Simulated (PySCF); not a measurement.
# C3H9N: NMR shielding calculation

C3H9N (2-Propanamine), SMILES CC(C)N, computed with GIAO KT3/pcSseg-2 NMR shielding, non-relativistic, gas phase (PySCF 2.14.0).

The geometry comes from this level: PBE0-D3(BJ)/def2-TZVP. Figures and captions count atoms from 1; the log counts them from 0 in places.

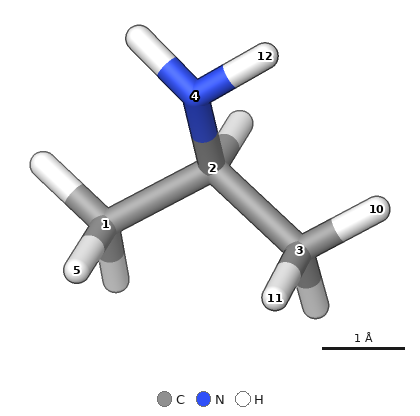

**Figure 1.** The structure as given in the input (stick view, seen at a tilt; atoms are numbered from 1 in the order of the input).

### Input
```
{"job": {"kind": "nmr", "xc": "KT3", "basis": "pcSseg-2", "pop": false}, "charge": 0, "multiplicity": 1}
C      1.256410    -0.431955     0.404225
C     -0.047890    -0.160683    -0.322103
C     -0.460339     1.293739    -0.193443
N     -1.092182    -0.999413     0.253448
H      1.144285    -0.216720     1.469804
H      2.062427     0.186594     0.003318
H      1.555455    -1.478927     0.300228
H      0.113244    -0.372232    -1.393293
H      0.297967     1.953994    -0.619989
H     -1.402167     1.484727    -0.715805
H     -0.599853     1.552547     0.859195
H     -1.971855    -0.852601    -0.226882
H     -0.858229    -1.979773     0.152821
```

The first line tells a small driver script what to run in PySCF; the rest is the geometry in Å.

Hardware: 2 CPU threads, shared host.

Command:
```bash
OMP_NUM_THREADS=2 python <driver script> task.json out
```

### Log
```
coarse grid: 9904 points
cycle   1  E = -177.2021040229  dE =  1.099e-01  |g| = 6.046e-01  |ddm| = 2.128e+00
cycle   2  E = -177.0242336841  dE =  1.779e-01  |g| = 1.026e+00  |ddm| = 1.681e+00
cycle   3  E = -177.2975386712  dE = -2.733e-01  |g| = 1.006e-01  |ddm| = 1.279e+00
cycle   4  E = -177.2995726411  dE = -2.034e-03  |g| = 3.764e-02  |ddm| = 1.017e-01
cycle   5  E = -177.2998854537  dE = -3.128e-04  |g| = 8.412e-03  |ddm| = 3.379e-02
cycle   6  E = -177.2998987234  dE = -1.327e-05  |g| = 3.419e-03  |ddm| = 8.864e-03
cycle   7  E = -177.2999012798  dE = -2.556e-06  |g| = 6.238e-04  |ddm| = 2.562e-03
final grid: 92968 points
cycle   8  E = -177.3062193915  dE = -3.302e-04  |g| = 2.995e-03  |ddm| = 1.468e-01
cycle   9  E = -177.3062196016  dE = -2.101e-07  |g| = 1.886e-03  |ddm| = 4.028e-03
cycle  10  E = -177.3062199801  dE = -3.785e-07  |g| = 1.391e-03  |ddm| = 2.730e-03
cycle  11  E = -177.3062204042  dE = -4.241e-07  |g| = 2.574e-04  |ddm| = 1.160e-03
cycle  12  E = -177.3062204171  dE = -1.287e-08  |g| = 7.620e-05  |ddm| = 2.341e-04
cycle  13  E = -177.3062204184  dE = -1.337e-09  |g| = 9.992e-06  |ddm| = 6.722e-05
cycle  14  E = -177.3062204184  dE = -2.240e-11  |g| = 3.067e-06  |ddm| = 1.360e-05
```

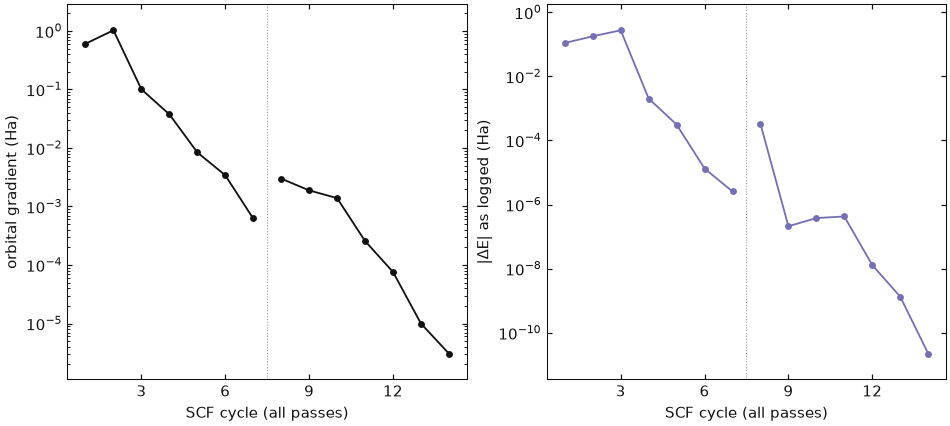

**Figure 2.** Convergence of the self-consistent field: orbital gradient and size of the energy change against the SCF cycle. The dotted line marks the change from a coarse to the final integration grid. The first 7 cycles use a coarse grid, the final grid takes over at cycle 8, and the field converges after 14 cycles in all.

```
converged SCF energy = -177.3062204184

GIAO shielding tensors (ppm)
atom      isotropic    diamagn.    paramagn.     s11        s22        s33       span
  0 C      156.521     242.201     -85.680    141.018    144.448    184.096     43.078
  1 C      133.913     239.371    -105.458    124.991    125.403    151.344     26.353
  2 C      156.495     242.194     -85.699    140.951    144.439    184.095     43.144
  3 N      199.775     309.642    -109.866    161.477    199.730    238.119     76.642
  4 H       30.803      30.678       0.125     28.105     29.096     35.209      7.104
  5 H       30.616      30.302       0.314     26.791     28.529     36.527      9.736
  6 H       30.615      30.082       0.534     26.848     28.418     36.579      9.731
  7 H       28.002      30.956      -2.953     24.122     26.596     33.289      9.167
  8 H       30.614      30.296       0.318     26.802     28.504     36.536      9.734
  9 H       30.629      30.096       0.533     26.855     28.448     36.586      9.731
 10 H       30.795      30.686       0.109     28.078     29.113     35.195      7.117
 11 H       30.883      31.814      -0.931     24.364     28.623     39.663     15.299
 12 H       30.875      31.797      -0.922     24.358     28.586     39.681     15.322
```

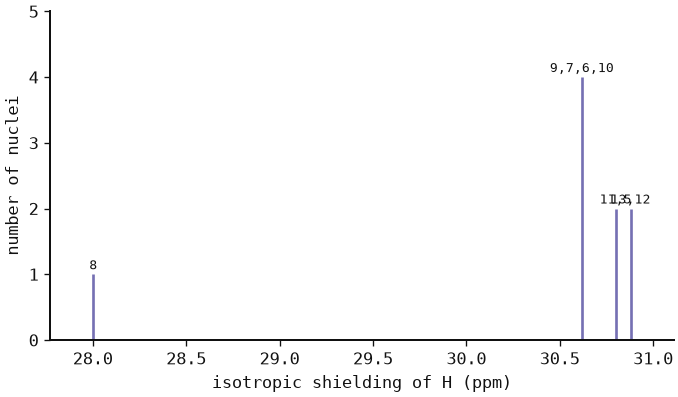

**Figure 3.** Isotropic shieldings of the hydrogen nuclei in this fixed geometry, labelled by atom number; shielding grows to the right, so chemical shift grows to the left. The least shielded is H8 (28.0 ppm), the most shielded H12 (30.9 ppm).

### Summary

```tsv
quantity	value
outcome	converged
total energy	−177.306220 hartree
HOMO	−5.55 eV
LUMO	−0.37 eV
dipole moment	1.20 D
isotropic shielding, C	133.9 to 156.5 ppm
isotropic shielding, N	199.8 ppm
isotropic shielding, H	28.0 to 30.9 ppm
wall time	90 s (CPU time 2.5 min)
peak memory	1.5 GiB
```

Hardware used: 2 threads of Intel Xeon at 2.5 GHz. The machine was shared with other jobs.
